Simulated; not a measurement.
# C2H7AlClN: what the fields show

```xyz
12

Al   -1.0832    0.4262    0.6351
N     0.0395   -0.5523   -0.7025
C     1.2310   -1.2262   -0.1463
C    -0.9286    2.1943    0.4116
H     0.3179    0.1692   -1.3640
Cl   -1.8506   -1.1802    1.7842
H    -0.5210   -1.2232   -1.2210
H     0.9040   -1.9699    0.5792
H     1.8214   -1.7097   -0.9264
H     1.8408   -0.4825    0.3656
H    -0.3500    2.5963   -0.4187
H    -1.4212    2.9580    1.0032
```

The product side of a reaction path; geometry: PBE0-D4/def2-TZVP; a saddle point, not a minimum.

These are results of RKS PBE0-D4/def2-TZVPP, not measurements.

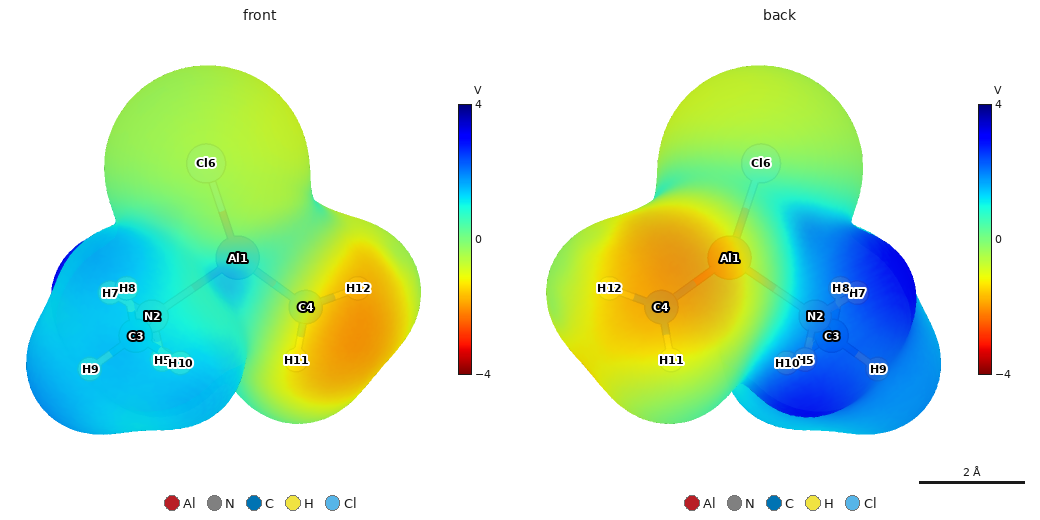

Figure 1. The electrostatic potential painted on the density surface at 0.002 e/bohr³, seen from the front and from behind; red is negative and blue positive.

> Describe the electrostatic potential map.

The most negative region (about −2.0 V) lies over the π face of C4, the most positive (about +3.1 V) over H7.

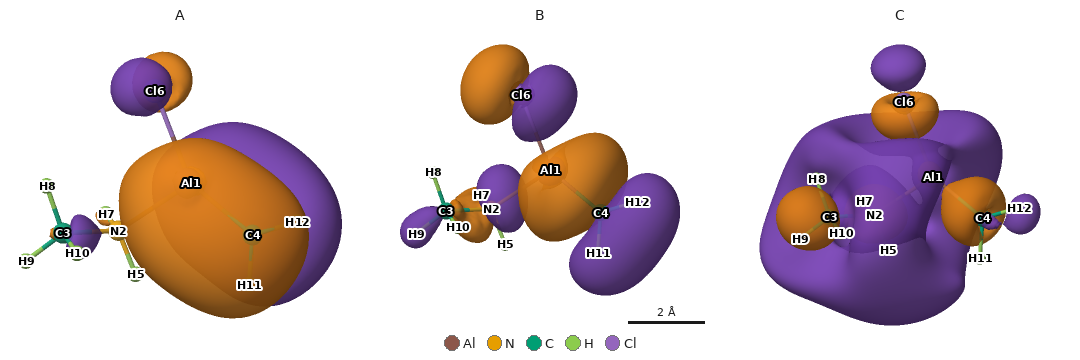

Figure 2. Three frontier orbitals at ±0.05 Å⁻³ᐟ² (orange and purple are the two phases), in no order.

> Which picture is the HOMO−1, the HOMO and the LUMO?

B is the HOMO−1 (−8.15 eV). It lies mainly on C4 (about 45 %), Al1 (about 20 %), Cl6 (about 10 %), H11 (about 10 %) and H12 (about 5 %). A is the HOMO (−4.53 eV). By Hirshfeld shares it lies mainly on C4 (about 55 %) and Al1 (about 30 %). C is the LUMO (−0.51 eV). Its weight (Hirshfeld) is mainly on Al1 (about 25 %), H7 (about 15 %), N2 (about 15 %), H5 (about 10 %), C3 (about 5 %) and Cl6 (about 5 %).

> What is the HOMO–LUMO gap?

4.02 eV between the orbital energies.

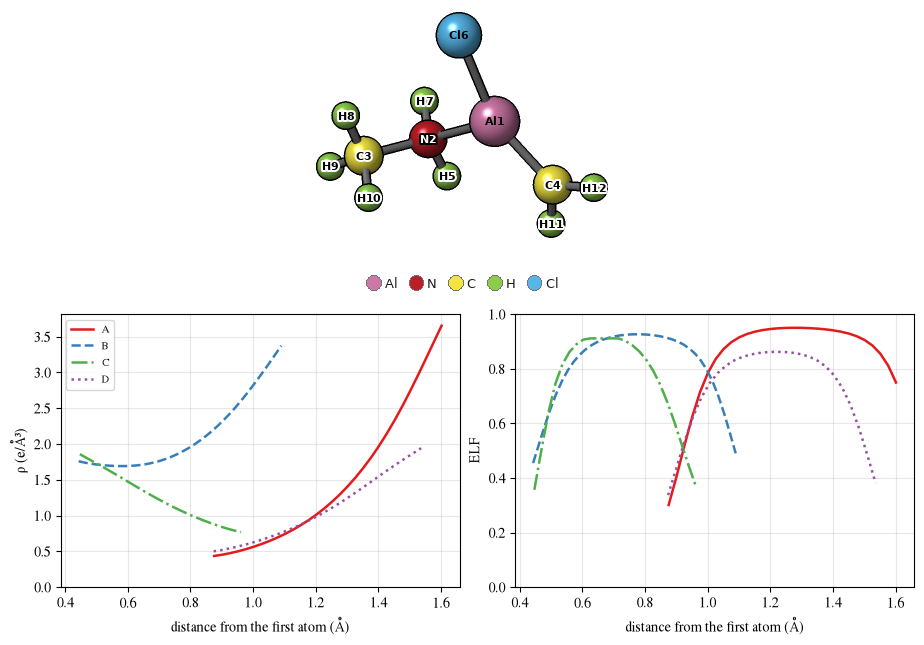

Figure 3. Total electron density and ELF along straight lines between neighbouring atoms. The curves leave out the atomic cores. The structure is drawn too.

> Which curve belongs to which contact (Al–Cl, Al–N, C–Al and C–N)? The first atom named is at distance zero.

Curve A: Al–N (2.00 Å): ρ is about 0.56 e/Å³ halfway; the ELF peaks at about 0.95 in the valence shell of N, 0.7 Å from its nucleus, and is about 0.80 at the midpoint. Curve B: C–N (1.48 Å): ρ at the midpoint is about 1.8 e/Å³; the ELF peaks at about 0.95 between the atoms (a shared electron pair). Curve C: C–Al (1.79 Å): ρ is about 0.85 e/Å³ halfway; the ELF peaks at about 0.90 in the valence shell of C, 0.6 Å from its nucleus, and is about 0.60 at the midpoint. Curve D: Al–Cl (2.12 Å): the density is about 0.71 e/Å³ at the midpoint; the ELF peaks at about 0.85 in the valence shell of Cl, 0.9 Å from its nucleus, and is about 0.80 at the midpoint.

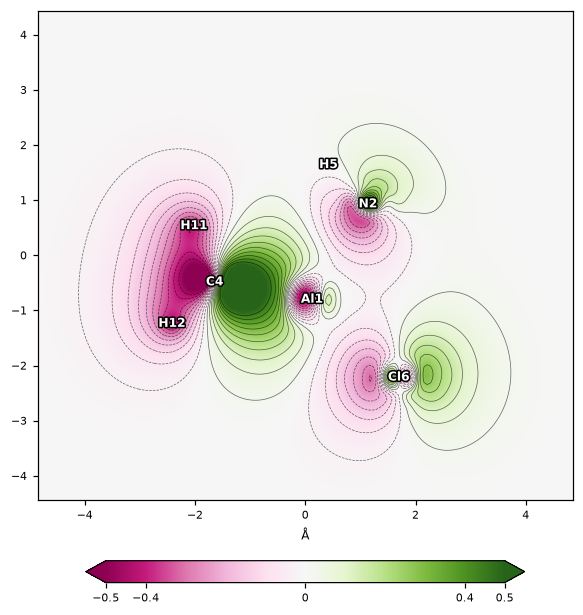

Figure 4. The HOMO−1 on the plane of atoms H11, C4 and H12 (values in Å⁻³ᐟ²; the overall sign is arbitrary).

> What is the character of this orbital?

By Hirshfeld shares it lies mainly on C4 (about 45 %), Al1 (about 20 %), Cl6 (about 10 %), H11 (about 10 %) and H12 (about 5 %). Its energy is −8.15 eV.

The PBE0-D4/def2-TZVPP run behind this (12 atoms in its input) took 2.5 s of wall time on 8 threads of Arm Neoverse V1. Command: `dft run in.yaml --threads 8 --pin off --events-out ev --progress --plain --max-ram 19148MiB`. The host was shared with other jobs. The program was a development build.
